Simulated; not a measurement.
# CH2NO2Sb: two geometries relaxed

Aim: relax the geometries before and after the shift of H7 from C4 to O5, and see whether they are two minima and how far apart in energy. SMILES of the start: [OH][Sb]1[N]=C[O]1.

Program: an electronic-structure code. Level of theory: RHF/def2-SVP. These are calculated values, not measurements.

## Step 1: The starting structure

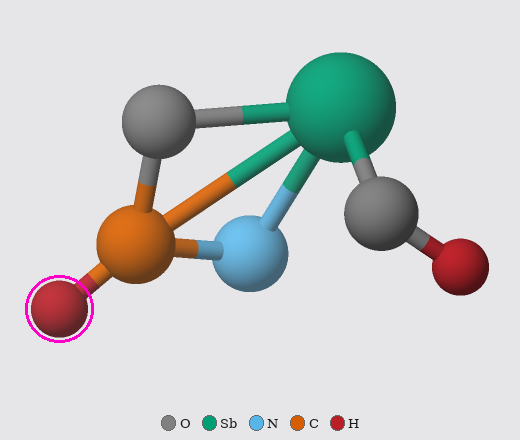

The starting structure, seen from a chosen angle (oxygen grey, antimony teal, nitrogen blue, carbon orange, hydrogen red). Ringed: H7.

As a file:

```xyz
7

O    -0.8839    1.5190    0.4282
Sb   -0.4031   -0.1117    1.4269
N    -0.3600   -1.1806   -0.2780
C     0.9164   -0.7213   -0.7245
O     1.3272   -0.1820    0.5074
H    -1.9050    1.4765    0.2596
H     1.3698   -0.8679   -1.6653
```

## Step 2: Relaxing end A

The input, input.yaml:

```yaml
crystal:
  periodic: [false, false, false]
  atoms:
    - { symbol: O, position_ang: [-0.8839, 1.519, 0.4282] }
    - { symbol: Sb, position_ang: [-0.4031, -0.1117, 1.4269] }
    - { symbol: "N", position_ang: [-0.36, -1.1806, -0.278] }
    - { symbol: C, position_ang: [0.9164, -0.7213, -0.7245] }
    - { symbol: O, position_ang: [1.3272, -0.182, 0.5074] }
    - { symbol: H, position_ang: [-1.905, 1.4765, 0.2596] }
    - { symbol: H, position_ang: [1.3698, -0.8679, -1.6653] }
basis:
  gaussian: { orbitals: def2-SVP }
hamiltonian:
  xc: hf
relax:
  f_tol: 0.02
  max_steps: 50
```

On the command line:

```sh
> dft run input.yaml --threads 1 --pin off --max-ram 2048MiB --backend cpu --events-out ev --progress --plain --runs-dir out
```

Output (excerpt; [...] marks lines left out):

```text
Warning: RAYON_NUM_THREADS=1 ignored (pool sized by the plan → 1); use --threads N
[...]
Functional definition: HF
[...]
1078 factors; integrals over basis functions are off by at most 3.1e-4 eV
[...]
mean field -13119.52662194 eV, -482.1337106217 hartree, gradient 2.8e-5 eV, S^2 0.000000; 0 other end points of the search recorded, 0 dependent functions left out
[...]
reference -13119.52662194 eV, -482.1337106217 hartree; 27, 27 occupied and 65, 65 virtual orbitals, 1078 factors
relax step   1: F+E_penalty+E_count = -13119.52662194 eV  Δ(F+E_penalty+E_count) = +0.000e0 eV  max|allowed force component| = 1.066e1 eV/Å  Δτ_max = 0.0000 Å  (45 SCF iters, accepted)
[...]
relax step   5: F+E_penalty+E_count = -13122.07780026 eV  Δ(F+E_penalty+E_count) = -1.787e-1 eV  max|allowed force component| = 1.448e0 eV/Å  Δτ_max = 0.0766 Å  (42 SCF iters, accepted)
[...]
relax step   9: F+E_penalty+E_count = -13122.32931302 eV  Δ(F+E_penalty+E_count) = -6.664e-2 eV  max|allowed force component| = 9.570e-1 eV/Å  Δτ_max = 0.1500 Å  (40 SCF iters, accepted)
[...]
relax step  13: F+E_penalty+E_count = -13122.33458680 eV  Δ(F+E_penalty+E_count) = +3.103e-2 eV  max|allowed force component| = 8.790e-1 eV/Å  Δτ_max = 0.0799 Å  (42 SCF iters, rejected (line search))
[...]
relax step  16: F+E_penalty+E_count = -13122.37283865 eV  Δ(F+E_penalty+E_count) = -1.414e-4 eV  max|allowed force component| = 4.782e-2 eV/Å  Δτ_max = 0.0058 Å  (44 SCF iters, accepted)
[...]
relax step  17: F+E_penalty+E_count = -13122.37287390 eV  Δ(F+E_penalty+E_count) = -3.525e-5 eV  max|allowed force component| = 1.218e-2 eV/Å  Δτ_max = 0.0009 Å  (44 SCF iters, accepted)
1078 factors; integrals over basis functions are off by at most 7.7e-4 eV
[...]
mean field -13122.37287390 eV, -482.2383084520 hartree, gradient 9.8e-6 eV, S^2 0.000000; 1 other end points of the search recorded, 0 dependent functions left out
[...]
reference -13122.37287390 eV, -482.2383084520 hartree; 27, 27 occupied and 65, 65 virtual orbitals, 1078 factors
Total energy: -13122.37287390 eV, -482.2383084520 hartree
Atom 0 at    -1.326728     1.412455     0.894547 Å, force    -0.000751     0.001874     0.001181 eV/Å
Atom 1 at    -0.338318    -0.167755     1.412226 Å, force     0.001198    -0.003125    -0.000329 eV/Å
Atom 2 at    -0.363929    -1.212735    -0.367487 Å, force    -0.003473     0.000669     0.000971 eV/Å
Atom 3 at     0.788019    -0.758834    -0.637190 Å, force     0.012184    -0.001485    -0.000013 eV/Å
Atom 4 at     1.335482     0.099728     0.204055 Å, force    -0.005048    -0.001767    -0.004951 eV/Å
Atom 5 at    -1.405309     1.589222    -0.033839 Å, force    -0.000067     0.001008    -0.001355 eV/Å
Atom 6 at     1.372185    -1.030079    -1.518012 Å, force    -0.004043     0.002827     0.004495 eV/Å
Dipole moment:     0.004242    -0.050086     0.260424 e Å
```

Wall time 2 min (1 thread of AMD EPYC (Zen 3), shared host); peak memory 0.2 GiB.

The steps of the relaxation:

| step | energy from step 1 (eV) | largest force component (eV/Å) |
| --- | --- | --- |
| 1 | 0.0000 | 10.6643 |
| 2 | -1.9116 | 5.3216 |
| 3 | -2.2016 | 3.0613 |
| 4 | -2.3725 | 1.9023 |
| 5 | -2.5512 | 1.4479 |
| 6x | -2.5154 | 3.1792 |
| 7 | -2.6654 | 0.8919 |
| 8 | -2.7360 | 0.9612 |
| 9 | -2.8027 | 0.9570 |
| 10 | -2.8227 | 0.6738 |
| 11x | -2.8054 | 1.0481 |
| 12 | -2.8390 | 0.2985 |
| 13x | -2.8080 | 0.8790 |
| 14 | -2.8445 | 0.0885 |
| 15 | -2.8461 | 0.0613 |
| 16 | -2.8462 | 0.0478 |
| 17 | -2.8463 | 0.0122 |

Step 1 is the start. 3 steps were tried and not accepted (marked x).

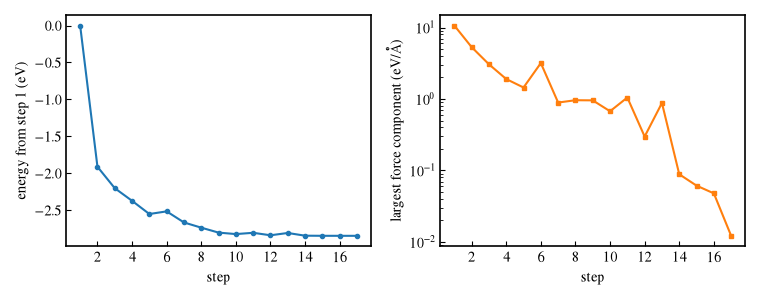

How energy and force went from step to step.

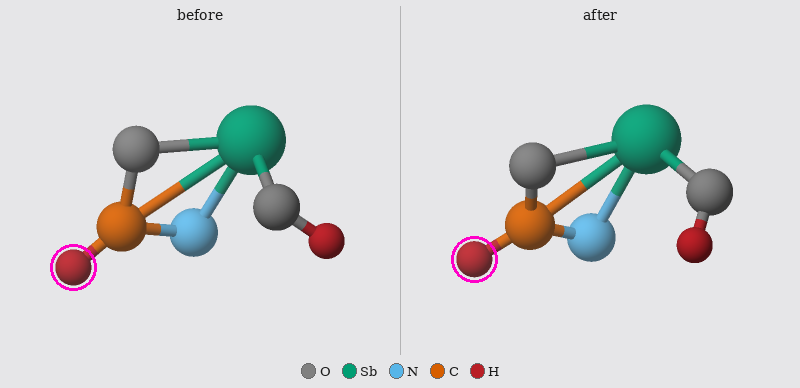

Before and after, at one scale.

After: Bond lengths: O1–Sb2 1.934 Å, Sb2–N3 2.064 Å, N3–C4 1.267 Å, Sb2–O5 2.082 Å, C4–O5 1.321 Å, O1–H6 0.948 Å, C4–H7 1.091 Å. Angles: O1–Sb2–N3 100.2°, O1–Sb2–O5 98.7°, N3–Sb2–O5 64.8°, Sb2–O1–H6 117.2°, Sb2–N3–C4 89.5°, N3–C4–O5 118.3°, N3–C4–H7 124.7°, O5–C4–H7 117.0°, Sb2–O5–C4 87.3°.

Pairs that crossed the distance rule for bonds on the way: came closer Sb2–C4.

## Step 3: End point B

The second end starts from a geometry with the move made by hand.

input.yaml, as its differences from that of step 2:

```diff
@@ -9,3 +9,3 @@
     - { symbol: H, position_ang: [-1.905, 1.4765, 0.2596] }
-    - { symbol: H, position_ang: [1.3698, -0.8679, -1.6653] }
+    - { symbol: H, position_ang: [2.29449, -0.05696, 0.33764] }
 basis:
```

On the command line:

```sh
> dft run input.yaml --threads 1 --pin off --max-ram 2048MiB --backend cpu --events-out ev --progress --plain --runs-dir out
```

Output (excerpt; [...] marks lines left out):

```text
Warning: RAYON_NUM_THREADS=1 ignored (pool sized by the plan → 1); use --threads N
[...]
[... 1 set-up line as earlier in the session ...]
[...]
1082 factors; integrals over basis functions are off by at most 3.1e-4 eV
[...]
mean field -13117.56309316 eV, -482.0615522698 hartree, gradient 2.3e-5 eV, S^2 0.000000; 0 other end points of the search recorded, 0 dependent functions left out
[...]
reference -13117.56309316 eV, -482.0615522698 hartree; 27, 27 occupied and 65, 65 virtual orbitals, 1082 factors
relax step   1: F+E_penalty+E_count = -13117.56309316 eV  Δ(F+E_penalty+E_count) = +0.000e0 eV  max|allowed force component| = 8.121e0 eV/Å  Δτ_max = 0.0000 Å  (43 SCF iters, accepted)
[...]
relax step   9: F+E_penalty+E_count = -13122.30264142 eV  Δ(F+E_penalty+E_count) = -4.012e-1 eV  max|allowed force component| = 1.763e0 eV/Å  Δτ_max = 0.2000 Å  (41 SCF iters, accepted)
[...]
relax step  17: F+E_penalty+E_count = -13123.01037199 eV  Δ(F+E_penalty+E_count) = -7.442e-4 eV  max|allowed force component| = 8.882e-1 eV/Å  Δτ_max = 0.0132 Å  (40 SCF iters, accepted)
[...]
relax step  25: F+E_penalty+E_count = -13123.03577216 eV  Δ(F+E_penalty+E_count) = -1.988e-3 eV  max|allowed force component| = 7.480e-2 eV/Å  Δτ_max = 0.0301 Å  (40 SCF iters, accepted)
[...]
relax step  31: F+E_penalty+E_count = -13123.04294205 eV  Δ(F+E_penalty+E_count) = +2.157e-2 eV  max|allowed force component| = 1.807e0 eV/Å  Δτ_max = 0.1958 Å  (39 SCF iters, rejected (line search))
relax step  32: F+E_penalty+E_count = -13123.08185651 eV  Δ(F+E_penalty+E_count) = -1.735e-2 eV  max|allowed force component| = 1.410e-1 eV/Å  Δτ_max = 0.0979 Å  (38 SCF iters, accepted)
```

## Step 4: The output, continued: end point B relaxed

The log, continued (excerpt; [...] marks lines left out):

```text
relax step  33: F+E_penalty+E_count = -13123.09053054 eV  Δ(F+E_penalty+E_count) = -8.674e-3 eV  max|allowed force component| = 2.219e-1 eV/Å  Δτ_max = 0.1000 Å  (38 SCF iters, accepted)
[...]
relax step  36: F+E_penalty+E_count = -13123.09506366 eV  Δ(F+E_penalty+E_count) = +1.571e-3 eV  max|allowed force component| = 6.277e-1 eV/Å  Δτ_max = 0.0748 Å  (40 SCF iters, rejected (line search))
[...]
relax step  39: F+E_penalty+E_count = -13123.10436816 eV  Δ(F+E_penalty+E_count) = -1.695e-3 eV  max|allowed force component| = 1.199e-2 eV/Å  Δτ_max = 0.0562 Å  (39 SCF iters, accepted)
[...]
relax step  42: F+E_penalty+E_count = -13123.10435254 eV  Δ(F+E_penalty+E_count) = +3.066e-4 eV  max|allowed force component| = 1.158e-1 eV/Å  Δτ_max = 0.0327 Å  (40 SCF iters, rejected (line search))
[...]
reference -13123.10481085 eV, -482.2652066388 hartree; 27, 27 occupied and 65, 65 virtual orbitals, 1075 factors
Total energy: -13123.10481085 eV, -482.2652066388 hartree
Atom 0 at    -1.124515     1.327517     0.741369 Å, force     0.003805     0.001765    -0.010556 eV/Å
Atom 1 at    -0.164351    -0.200336     1.443975 Å, force     0.002218     0.000505     0.001038 eV/Å
Atom 2 at    -0.171077    -1.205927    -0.363205 Å, force    -0.000658    -0.001961     0.001186 eV/Å
Atom 3 at    -0.217846    -1.875068    -1.311516 Å, force    -0.000446     0.001357    -0.000881 eV/Å
Atom 4 at     1.655025     0.427473     1.228596 Å, force    -0.000537     0.002702    -0.012191 eV/Å
Atom 5 at    -0.963773     1.614391    -0.147269 Å, force    -0.002767    -0.002267     0.009439 eV/Å
Atom 6 at     1.972627     0.654890     0.365291 Å, force    -0.001615    -0.002100     0.011964 eV/Å
Dipole moment:     0.016059     0.217809     0.311335 e Å
```

Wall time 5.4 min (1 thread of AMD EPYC (Zen 3), shared host); peak memory 0.2 GiB.

The steps of the relaxation, one in 2:

| step | energy from step 1 (eV) | largest force component (eV/Å) |
| --- | --- | --- |
| 1 | 0.0000 | 8.1208 |
| 3 | -1.8659 | 2.6378 |
| 5 | -2.3059 | 1.6566 |
| 7 | -3.7118 | 3.8797 |
| 9 | -4.7395 | 1.7628 |
| 11 | -5.1788 | 1.4629 |
| 13 | -5.3802 | 1.0345 |
| 15 | -5.4352 | 1.3193 |
| 17 | -5.4473 | 0.8882 |
| 19 | -5.4542 | 0.6205 |
| 21 | -5.4624 | 0.1913 |
| 23 | -5.4707 | 0.1751 |
| 25 | -5.4727 | 0.0748 |
| 27 | -5.4814 | 0.4443 |
| 29 | -5.5009 | 0.4177 |
| 31x | -5.4798 | 1.8069 |
| 33 | -5.5274 | 0.2219 |
| 35 | -5.5335 | 0.1124 |
| 37 | -5.5369 | 0.1974 |
| 39 | -5.5413 | 0.0120 |
| 41 | -5.5416 | 0.0151 |
| 43 | -5.5417 | 0.0177 |
| 45 | -5.5417 | 0.0122 |

Step 1 is the start. 8 steps were tried and not accepted (marked x).

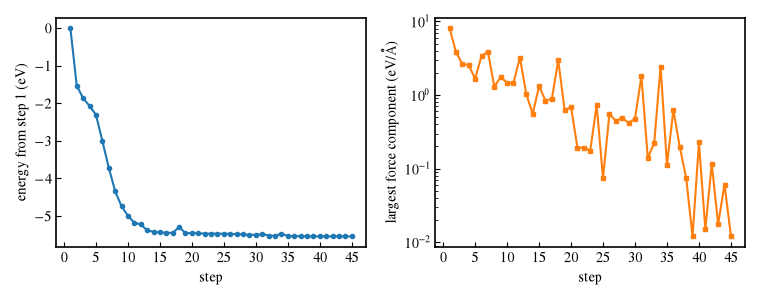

How energy and force went from step to step.

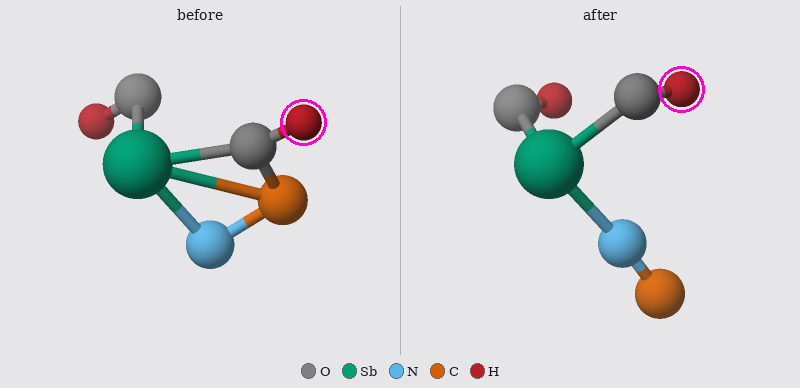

Before and after, at one scale.

After: Bond lengths: O1–Sb2 1.936 Å, Sb2–N3 2.068 Å, N3–C4 1.162 Å, Sb2–O5 1.937 Å, O1–H6 0.948 Å, O5–H7 0.948 Å. Angles: O1–Sb2–N3 93.7°, O1–Sb2–O5 99.8°, N3–Sb2–O5 93.6°, Sb2–O1–H6 119.7°, Sb2–N3–C4 173.5°, Sb2–O5–H7 119.6°.

Pairs that crossed the distance rule for bonds on the way: moved apart C4–O5.

## Step 5: What came out

| quantity | value |
| --- | --- |
| end A | 13 moves, 2.846 eV lower |
| end B | 36 moves, 5.542 eV lower |
| largest difference between the ends | 2.22 Å |
| end B relative to end A | -0.732 eV |

**Reading.** The ends are distinct, with B 0.73 eV below A. By distance, end A alone has Sb2–C4, C4–O5, C4–H7 and end B alone has O5–H7.
